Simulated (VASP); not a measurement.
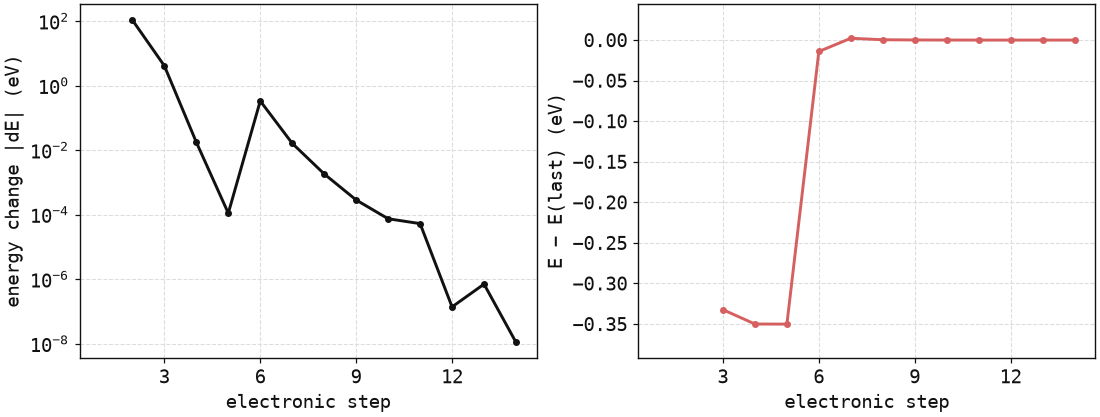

The plot shows the electronic steps of a calculation: energy change |dE|, free energy less its last value. The first two energies lie far off the scale and aren't drawn.

CdSe (2 atoms in the cell), run with VASP.

INCAR
```
ENCUT = 520.000000
SIGMA = 0.020000
EDIFF = 1.00e-07
GGA = PE
PREC = Accurate
IBRION = -1
ISIF = 2
ISMEAR = -1
NBANDS = 16
NSW = 0
LASPH = .TRUE.
LCHARG = .FALSE.
LWAVE = .FALSE.
LREAL = .FALSE.
LDAU = .TRUE.
LDAUTYPE = 2
LDAUL = 2 -1
LDAUU = 2.0 0
LDAUJ = 0 0
LMAXMIX = 4
NELM = 91
```

KPOINTS
```
KPOINTS created by Atomic Simulation Environment
0
Gamma
8 8 8
0 0 0
```

POSCAR
```
Cd Se
 1.0000000000000000
     0.0000000000000000    3.0677809653998871    3.0677809653998871
     3.0677809653998871    0.0000000000000000    3.0677809653998871
     3.0677809653998871    3.0677809653998871    0.0000000000000000
 Cd  Se
   1   1
Cartesian
  0.0000000000000000  0.0000000000000000 -0.0000000000000000
  1.5338904826999433  1.5338904826999433  1.5338904826999433
```

Did the calculation converge?

Answer. The run converged; it took 14 steps. The energy change falls unevenly and jumps up by a factor of two or more twice on the way down, most sharply at step 6 (by about 3 orders of magnitude). The jump at step 6 comes where the charge density, held fixed for the first 5 steps, starts to be updated.

Cost: the VASP run behind this (2 atoms in its input) took 20 s (wall time) on one MPI rank of Intel Xeon Platinum 8488C. Command: `mpirun -np 1 vasp_std`. The host was shared with other jobs, which can slow a run.
